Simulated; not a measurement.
# Ir/BeO/Ir: current against voltage, part 3 of 5

What current flows through Ir/BeO/Ir, and is the curve linear and symmetric? Both electrodes are Ir fcc(111); the barrier is BeO wurtzite(0001) (whole bilayers). In the first transport cell, after relaxation, the nearest pair of electrode and barrier is Ir–O at 2.16 Å, along the normal, at the lower face and Ir–Be at 2.50 Å, along the normal, at the upper one. All share a net of side 2.737 Å, which strains the lower electrode by +0.0 % and the barrier by +1.0 %, against typed lattice constants near PBE's. The first steps treat the bulk electrodes alone.

PBE DFT, plane waves, PAW files (the session's first sound run).

So far. Step 3 (Relaxation): The largest force component on a free atom ends at 0.0055 eV/Å. The work functions of the outer faces are 5.53 and 5.49 eV.

### 4. Current against voltage

This step: PBE DFT, plane waves, PAW files; current against voltage, self-consistent between two reservoirs.

System of this step: Ir/BeO/Ir. The cell holds 34 atoms: 22 Ir, 6 O and 6 Be. Its edges and angles: a = 2.737 Å, b = 2.737 Å, c = 74.772 Å, α = 90.0°, β = 90.0°, γ = 120.0°. Regions: left electrode, 11 atoms (11 Ir); barrier, 12 atoms (6 O and 6 Be); right electrode, 11 atoms (11 Ir). Vacuum lies along c.

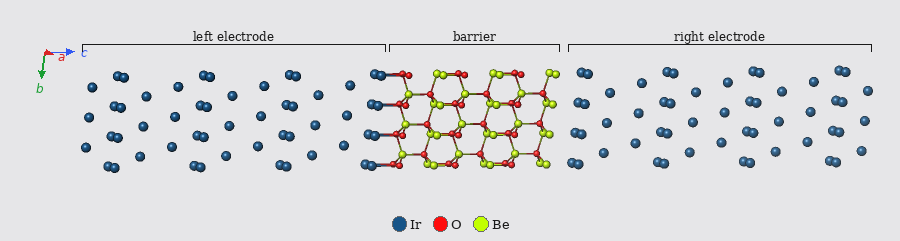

The cell of this step (iridium blue, oxygen red, beryllium green). Bonds to atoms that aren't drawn are left out. 1×3×1 cells are drawn. Some periodic images of atoms are drawn too.

Under bias the potential drop changes the barrier, so density and potential are solved anew at each voltage between two reservoirs. The leads must hold the reservoirs as well as the screening charge.

input.yaml

```yaml
crystal:
  lattice:
    - [2.737, 0.0, 0.0]
    - [-1.3685, 2.3703115302, 0.0]
    - [0.0, 0.0, 74.7718044643]
  atoms:
    - { symbol: Ir, position: [0.66666667, 0.33333333, 0.0936181767] }
    - { symbol: Ir, position: [0.0, 0.0, 0.1235244436] }
    - { symbol: Ir, position: [0.33333333, 0.66666667, 0.1534307106] }
    - { symbol: Ir, position: [0.66666667, 0.33333333, 0.1833369776] }
    - { symbol: Ir, position: [0.0, 0.0, 0.2132432446] }
    - { symbol: Ir, position: [0.33333333, 0.66666667, 0.2431495116] }
    - { symbol: Ir, position: [0.66666667, 0.33333333, 0.2730557786] }
    - { symbol: Ir, position: [0.0, 0.0, 0.3029620455] }
    - { symbol: Ir, position: [0.33333333, 0.66666667, 0.3328683125] }
    - { symbol: Ir, position: [0.66666667, 0.33333333, 0.3627745795] }
    - { symbol: Ir, position: [0.0, 0.0, 0.3918576476] }
    - { symbol: O, position: [0.0, 0.0, 0.4207814124] }
    - { symbol: Be, position: [0.33333333, 0.66666667, 0.4271434634] }
    - { symbol: O, position: [0.33333333, 0.66666667, 0.449666769] }
    - { symbol: Be, position: [0.0, 0.0, 0.4566344013] }
    - { symbol: O, position: [0.0, 0.0, 0.4790190364] }
    - { symbol: Be, position: [0.33333333, 0.66666667, 0.4859766539] }
    - { symbol: O, position: [0.33333333, 0.66666667, 0.5084233146] }
    - { symbol: Be, position: [0.0, 0.0, 0.5153909469] }
    - { symbol: O, position: [0.0, 0.0, 0.537775582] }
    - { symbol: Be, position: [0.33333333, 0.66666667, 0.5447331995] }
    - { symbol: O, position: [0.33333333, 0.66666667, 0.5671798602] }
    - { symbol: Be, position: [0.0, 0.0, 0.5741126839] }
    - { symbol: Ir, position: [0.0, 0.0, 0.607568696] }
    - { symbol: Ir, position: [0.33333333, 0.66666667, 0.6372254205] }
    - { symbol: Ir, position: [0.66666667, 0.33333333, 0.6671316875] }
    - { symbol: Ir, position: [0.0, 0.0, 0.6970379545] }
    - { symbol: Ir, position: [0.33333333, 0.66666667, 0.7269442214] }
    - { symbol: Ir, position: [0.66666667, 0.33333333, 0.7568504884] }
    - { symbol: Ir, position: [0.0, 0.0, 0.7867567554] }
    - { symbol: Ir, position: [0.33333333, 0.66666667, 0.8166630224] }
    - { symbol: Ir, position: [0.66666667, 0.33333333, 0.8465692894] }
    - { symbol: Ir, position: [0.0, 0.0, 0.8764755564] }
    - { symbol: Ir, position: [0.33333333, 0.66666667, 0.9063818233] }
kpoints:
  mp_grid: { grid: [12, 12, 1] }
scf:
  occupations: { method: fermi_dirac, width: 0.1 }
  max_iter: 150
hamiltonian:
  xc: pbe
output:
  current_voltage:
    bias: [0.2, 0.5, 1.2, 1.5]
    kmesh: [24, 24]
    leads: [[4, 5], [28, 29]]
    electrode_ends: [10, 23]
  write_potential: true
  write_density: true
  volumetric_format: npy
  elf: true
```

The run is started by

```sh
dft run input.yaml --threads 4 --pin off --max-ram 16384MiB --backend cpu --events-out ev --progress --plain --runs-dir out
```

Numbers of over 12 decimals in the logs are rounded to 6 here.

The log of the run:

```text
[...]
Crystal: 34 atoms, lattice volume = 485.085 Å³
Basis set: ecut = 420 eV, 9495 PW (Γ)
Bands: 254, of which v1, the nominal top of the filled ones, is band 211 counted from 1 (210 counted from 0)
Symmetry: 6 space group operations
[...]
k-points: 19 of 144 (time reversal used)
[...]
SCF iter   1: F=—  HF=-266555.316212 eV  |F-HF|=—  |Δ(HF+E_count)|=         —  Δρ=4.75e-2  dr2=3.98e3  ethr=1.77e-3  ⟨swp⟩=7.0  Hψ=19807  notcnv=0  defer=184
[...]
SCF iter  10: F=-266552.420018 eV  HF=-266552.420018 eV  |F-HF|=4.71e-8  |Δ(HF+E_count)|=   1.41e-8  Δρ=1.72e-6  dr2=5.41e-8  ethr=2.37e-11  ⟨swp⟩=12.6  Hψ=16171  notcnv=0
SCF 1 converged in 10 iterations: F = -266552.420018 eV  dr2 = 5.41e-8
[...]
bias +0 V, iteration  1: dr2 2.48e-2 eV, mean Fermi level 17.0043 eV
bias +0 V, iteration  2: dr2 4.64e-3 eV, mean Fermi level 17.0092 eV
bias +0 V, iteration  3: dr2 3.64e-4 eV, mean Fermi level 17.0063 eV
bias +0 V, iteration  4: dr2 1.48e-5 eV, mean Fermi level 17.0067 eV
bias +0 V, iteration  5: dr2 1.50e-6 eV, mean Fermi level 17.0070 eV
bias +0 V, iteration  6: dr2 1.29e-7 eV, mean Fermi level 17.0070 eV
bias +0 V, iteration  7: dr2 1.22e-8 eV, mean Fermi level 17.0071 eV
bias +0.2 V, iteration  1: dr2 1.42e2 eV, mean Fermi level 17.0042 eV
bias +0.2 V, iteration  2: dr2 2.99e1 eV, mean Fermi level 17.0083 eV
bias +0.2 V, iteration  3: dr2 3.27e-1 eV, mean Fermi level 17.0073 eV
bias +0.2 V, iteration  4: dr2 1.12e-3 eV, mean Fermi level 17.0074 eV
bias +0.2 V, iteration  5: dr2 1.97e-5 eV, mean Fermi level 17.0075 eV
bias +0.2 V, iteration  6: dr2 1.03e-6 eV, mean Fermi level 17.0074 eV
bias +0.2 V, iteration  7: dr2 3.67e-7 eV, mean Fermi level 17.0074 eV
bias +0.2 V, iteration  8: dr2 8.16e-8 eV, mean Fermi level 17.0073 eV
bias +0.5 V, iteration  1: dr2 3.53e1 eV, mean Fermi level 17.0069 eV
bias +0.5 V, iteration  2: dr2 6.21e0 eV, mean Fermi level 17.0101 eV
bias +0.5 V, iteration  3: dr2 2.50e-2 eV, mean Fermi level 17.0079 eV
bias +0.5 V, iteration  4: dr2 4.65e-4 eV, mean Fermi level 17.0081 eV
bias +0.5 V, iteration  5: dr2 1.91e-5 eV, mean Fermi level 17.0079 eV
bias +0.5 V, iteration  6: dr2 1.37e-6 eV, mean Fermi level 17.0079 eV
bias +0.5 V, iteration  7: dr2 2.29e-7 eV, mean Fermi level 17.0078 eV
bias +0.5 V, iteration  8: dr2 7.15e-8 eV, mean Fermi level 17.0078 eV
bias +1.2 V, iteration  1: dr2 1.42e2 eV, mean Fermi level 17.0057 eV
bias +1.2 V, iteration  2: dr2 4.26e1 eV, mean Fermi level 17.0165 eV
bias +1.2 V, iteration  3: dr2 9.30e-1 eV, mean Fermi level 17.0079 eV
bias +1.2 V, iteration  4: dr2 1.02e-2 eV, mean Fermi level 17.0103 eV
bias +1.2 V, iteration  5: dr2 8.90e-4 eV, mean Fermi level 17.0082 eV
bias +1.2 V, iteration  6: dr2 3.21e-4 eV, mean Fermi level 17.0086 eV
bias +1.2 V, iteration  7: dr2 5.31e-5 eV, mean Fermi level 17.0086 eV
bias +1.2 V, iteration  8: dr2 3.17e-6 eV, mean Fermi level 17.0085 eV
bias +1.2 V, iteration  9: dr2 1.28e-6 eV, mean Fermi level 17.0086 eV
bias +1.2 V, iteration 10: dr2 4.02e-7 eV, mean Fermi level 17.0085 eV
bias +1.2 V, iteration 11: dr2 3.36e-8 eV, mean Fermi level 17.0085 eV
bias +1.5 V, iteration  1: dr2 7.08e-5 eV, mean Fermi level 17.0089 eV
bias +1.5 V, iteration  2: dr2 2.33e-5 eV, mean Fermi level 17.0091 eV
bias +1.5 V, iteration  3: dr2 6.17e-6 eV, mean Fermi level 17.0092 eV
bias +1.5 V, iteration  4: dr2 2.71e-7 eV, mean Fermi level 17.0093 eV
bias +1.5 V, iteration  5: dr2 3.27e-8 eV, mean Fermi level 17.0093 eV
transmission: 362 of 3599 steps passed
transmission: 722 of 3599 steps passed
[...]
transmission: 3599 of 3599 steps passed
WARN: The output density's exchange-correlation potential varies sharply where the density is thin. Do not read a vacuum level from v_tot or v_xc, or from such a field of the output density. On a cell that repeats whose density bears no net charge and no dipole along the vacuum's axis use v_es (v_loc + v_h of the components); under efield.dipole_correction with no amplitude use v_es + v_field, which holds any externa [...]
SCF converged after 10 iterations
Free energy (F): -266552.420018 eV
[...]
Internal energy: -266551.738650 eV  (E = F + TS)
E sigma→0 (E₀):  -266552.079334 eV
Entropy (-TS):   -0.681367 eV (-20.040 meV/atom)
Fermi energy:    17.004339 eV
[...]
--- Band table (eV; the first three rows and the last of 19) ---
  k-point 0: bands = [... 207 lower, 15.8523, 15.8523, 15.8548, 15.8548, 15.8809, 15.8809, 15.8993, 15.9620, ... 39 higher]
  k-point 1: bands = [... 207 lower, 15.7183, 15.7730, 15.7842, 15.8189, 15.8870, 15.9324, 15.9624, 15.9976, ... 39 higher]
  k-point 2: bands = [... 207 lower, 15.3879, 15.4095, 15.5768, 15.6703, 15.7004, 15.7166, 15.9393, 15.9574, ... 39 higher]
  k-point 18: bands = [... 207 lower, 17.1894, 17.2213, 17.3820, 17.4025, 17.4033, 17.4112, 17.4166, 17.4651, ... 39 higher]
--- Current–voltage curve ---
  leads      : [4, 5] from 7.00 to 27.13 and [28, 29] from 47.65 to 67.77 Å, reservoirs outside 19.81 and 54.96
  electrodes : end at 29.30 and 45.43 Å
  density    : 287 bands, filled at a thermal energy of 1.000e-1 eV; current at 300 K
  bias (V)   current (A)   every other point   every other energy   edges, levels   drop (V)   electrons moved   misfit (meV)   iterations
        +0      0.0000e0            0.0000e0             0.0000e0        0.0000e0     +0.000            0.00e0           35.2   7
      +0.2    5.1721e-12          4.7983e-12           5.1767e-12      1.6056e-13     +0.199           5.63e-4           35.4   8
[...]
At 0 V the conductance is 2.7411e-11 S, 4.2252e8 S/m².
```

Run time: 31 min. Hardware: 4 threads of Arm Neoverse V1, shared host; peak memory 4.8 GiB; 1.9 h of CPU time.

The column dr2 measures how far the density is from self-consistency, as an energy; F and HF (Harris–Foulkes) agree once it is small.

Numbers from this step:

| Property | Result |
| --- | --- |
| free energy | -266552.4200 eV |
| Fermi energy | 17.00 eV |
| conductance at zero bias | 4.23e8 S/m² |

Checks by voltage:

| bias (V) | current density (ampere/m²) | current on every other mesh point (ampere) | drop across the junction (V) | electrons moved | electrons in bound states | misfit, lower lead (eV) | misfit, upper lead (eV) | iterations |
| --- | --- | --- | --- | --- | --- | --- | --- | --- |
| 0 | 0 | 0 | 0 | 0 | 0 | 0.03519 | 0.03385 | 7 |
| 0.2 | 79723300 | 4.80e-12 | 0.1991 | 5.63e-4 | 2.06e-5 | 0.0354 | 0.03318 | 8 |
| 0.5 | 2.89e8 | 2.38e-11 | 0.4979 | 0.001402 | 5.90e-5 | 0.03571 | 0.03218 | 8 |
| 1.2 | 3.26e8 | 2.15e-11 | 1.195 | 0.003351 | 1.93e-4 | 0.03643 | 0.03013 | 11 |
| 1.5 | 3.94e8 | 2.27e-11 | 1.494 | 0.004189 | 2.73e-4 | 0.03671 | 0.02939 | 5 |

Cell area 6.488 Å^2. Current through one cell against bias:

| bias (V) | current through one cell (pA) |
| --- | --- |
| 0.000 | 0 |
| 0.200 | 5.17 |
| 0.500 | 18.7 |
| 1.200 | 21.1 |
| 1.500 | 25.6 |

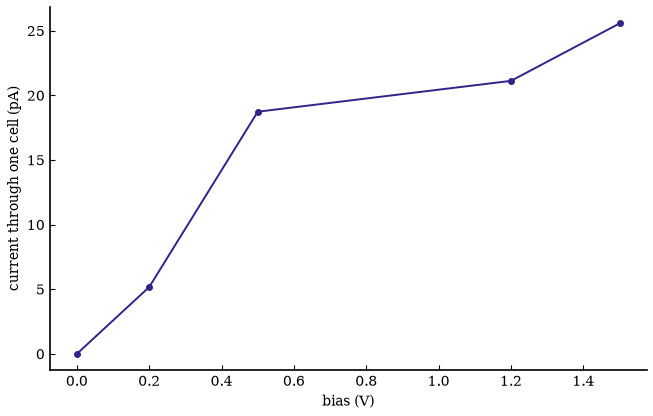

Current through one cell, plotted against bias.

Bias 0 V. The transmission and channels, zone mean by energy, zero at the mean Fermi level:

| energy (eV) | transmission | channels, left | channels, right |
| --- | --- | --- | --- |
| -0.259 | 6.3e-7 | 1.43 | 1.43 |
| -0.233 | 3.5e-7 | 1.45 | 1.45 |
| -0.207 | 3.4e-7 | 1.45 | 1.45 |
| -0.181 | 3.3e-7 | 1.49 | 1.49 |
| -0.155 | 3.3e-7 | 1.53 | 1.53 |
| -0.129 | 3.4e-7 | 1.53 | 1.53 |
| -0.103 | 3.4e-7 | 1.56 | 1.56 |
| -0.078 | 3.4e-7 | 1.55 | 1.55 |
| -0.052 | 3.5e-7 | 1.58 | 1.58 |
| -0.026 | 3.5e-7 | 1.60 | 1.60 |
| 0.000 | 3.5e-7 | 1.60 | 1.60 |
| 0.026 | 3.6e-7 | 1.61 | 1.61 |
| 0.052 | 3.7e-7 | 1.65 | 1.65 |
| 0.078 | 3.6e-7 | 1.65 | 1.65 |
| 0.103 | 3.6e-7 | 1.65 | 1.65 |
| 0.129 | 3.5e-7 | 1.65 | 1.65 |
| 0.155 | 3.5e-7 | 1.68 | 1.68 |
| 0.181 | 3.4e-7 | 1.68 | 1.68 |
| 0.207 | 3.4e-7 | 1.74 | 1.72 |
| 0.233 | 3.4e-7 | 1.76 | 1.76 |
| 0.259 | 3.5e-7 | 1.73 | 1.73 |

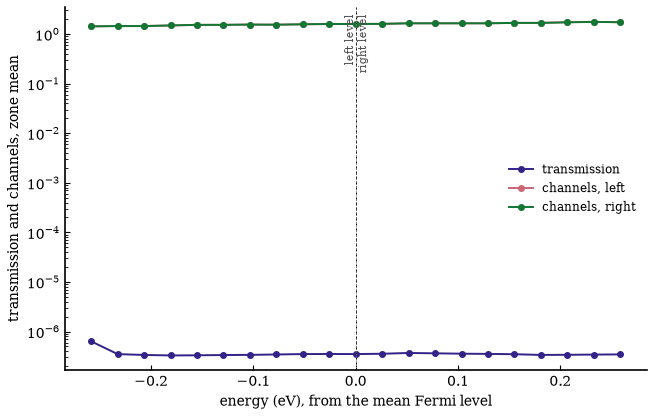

Transmission and channels, zone mean, plotted against energy.

Bias 1.5 V. Transmission and channels, zone mean against energy, zero at the mean Fermi level:

| energy (eV) | transmission | channels, left | channels, right |
| --- | --- | --- | --- |
| -1.008 | 2.0e-6 | 1.79 | 1.43 |
| -0.905 | 2.1e-6 | 1.83 | 1.53 |
| -0.879 | 9.4e-7 | 1.90 | 1.53 |
| -0.801 | 6.9e-7 | 1.82 | 1.58 |
| -0.698 | 5.0e-7 | 1.64 | 1.65 |
| -0.595 | 3.5e-7 | 1.59 | 1.68 |
| -0.491 | 3.9e-7 | 1.56 | 1.73 |
| -0.388 | 2.7e-7 | 1.62 | 1.68 |
| -0.310 | 2.1e-7 | 1.58 | 1.70 |
| -0.207 | 1.5e-7 | 1.54 | 1.94 |
| -0.103 | 1.1e-7 | 1.49 | 1.99 |
| -0.052 | 1.1e-7 | 1.46 | 2.03 |
| 0.000 | 1.4e-7 | 1.41 | 1.90 |
| 0.103 | 9.2e-8 | 1.56 | 1.83 |
| 0.207 | 1.1e-7 | 1.56 | 1.46 |
| 0.310 | 1.5e-7 | 1.57 | 1.27 |
| 0.388 | 1.8e-7 | 1.46 | 1.21 |
| 0.491 | 2.4e-7 | 1.43 | 1.11 |
| 0.595 | 2.1e-7 | 1.53 | 1.06 |
| 0.698 | 2.2e-7 | 1.58 | 0.807 |
| 0.801 | 2.6e-7 | 1.65 | 0.651 |
| 0.905 | 3.4e-7 | 1.68 | 0.672 |
| 0.982 | 4.3e-7 | 1.76 | 0.719 |
| 1.008 | 4.5e-7 | 1.73 | 0.719 |

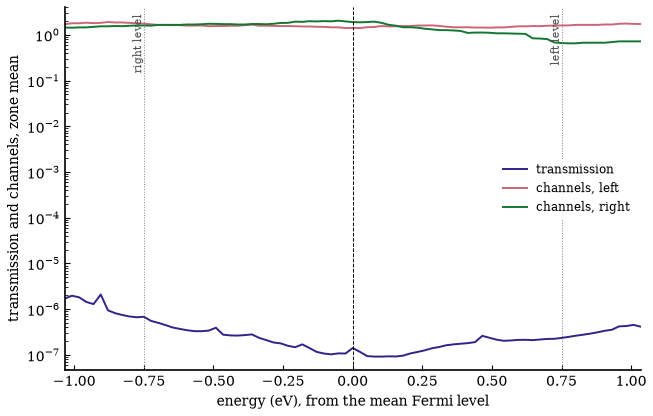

Transmission and channels, zone mean, plotted against energy.

Hartree potential energy less that at 0 V, planar mean against z:

| z (Å) | 0.2 V (eV) | 0.5 V (eV) | 1.2 V (eV) | 1.5 V (eV) |
| --- | --- | --- | --- | --- |
| 0 | -6.6e-4 | -0.00173 | -9.8e-4 | -0.003 |
| 5 | 0.0909 | 0.228 | 0.548 | 0.685 |
| 10 | 0.100 | 0.251 | 0.602 | 0.753 |
| 15 | 0.100 | 0.251 | 0.602 | 0.752 |
| 20 | 0.100 | 0.251 | 0.601 | 0.752 |
| 25 | 0.100 | 0.251 | 0.601 | 0.752 |
| 30 | 0.0985 | 0.246 | 0.591 | 0.739 |
| 35 | 0.0345 | 0.0857 | 0.204 | 0.255 |
| 40 | -0.0424 | -0.106 | -0.255 | -0.319 |
| 45 | -0.0997 | -0.249 | -0.598 | -0.747 |
| 50 | -0.0997 | -0.249 | -0.598 | -0.748 |
| 55 | -0.0987 | -0.247 | -0.593 | -0.741 |
| 60 | -0.0993 | -0.248 | -0.597 | -0.746 |
| 65 | -0.0998 | -0.249 | -0.599 | -0.748 |
| 70 | -0.0880 | -0.222 | -0.526 | -0.660 |

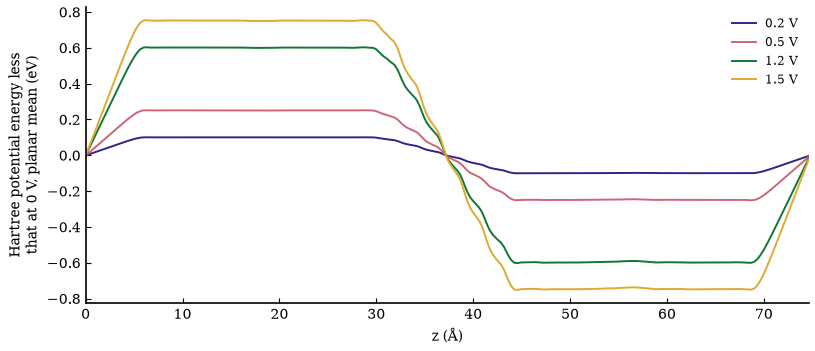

Hartree potential energy less that at 0 V, planar mean against z.

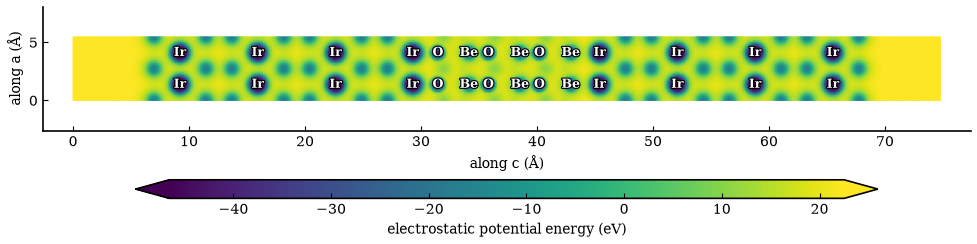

Electrostatic potential energy in the ca plane at fractional y = 1.000, with atoms of Ir and O and Be within 0.2 Å of it. With pseudopotentials it is smooth inside the atoms' cores, unlike the true potential. The map starts off the cell's origin, so that atoms lie inside it.

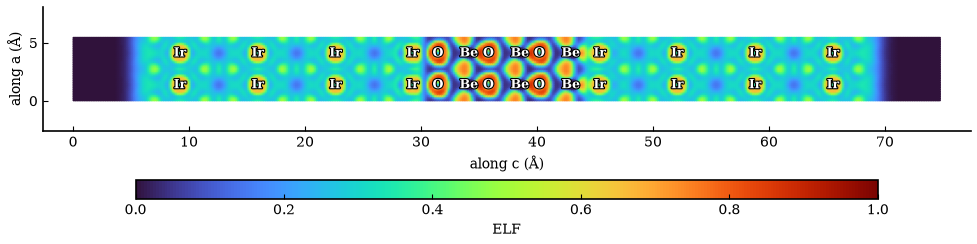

ELF in the ca plane at fractional y = 1.000, with atoms of Ir and O and Be within 0.2 Å of it. It is the smooth field of the valence electrons, not physical close to the nuclei. The map starts off the cell's origin, so that atoms lie inside it.

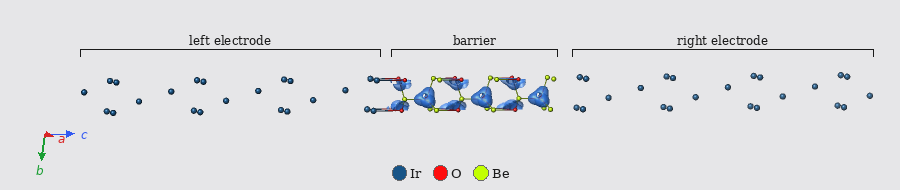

Surface of ELF = 0.8. Bonds to atoms that aren't drawn are left out.

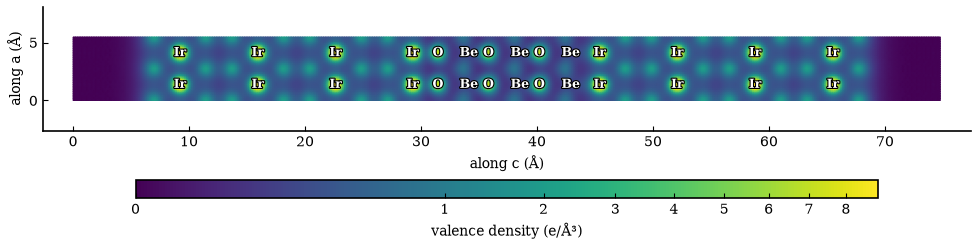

Valence density in the ca plane at fractional y = 1.000, with atoms of Ir and O and Be within 0.2 Å of it. It is the smooth field of the valence electrons, not physical close to the nuclei. The map starts off the cell's origin, so that atoms lie inside it. The colour scale is stretched toward low values.

All 5 points reached self-consistency. On every other mesh point the currents change by up to 27 %. The leads' potential repeats within 37 meV.

(Part 3 of 5 ends here.)

[Logs are printed without paths, hosts, clocks, repeated set-up lines and the standing remarks that a program may print on its own settings, such as how far it seeks lower states.]

[Hosts, paths, dates, database ids (printed as entryN), source tags and the programs' standing remarks are cut or masked in the printed files.]
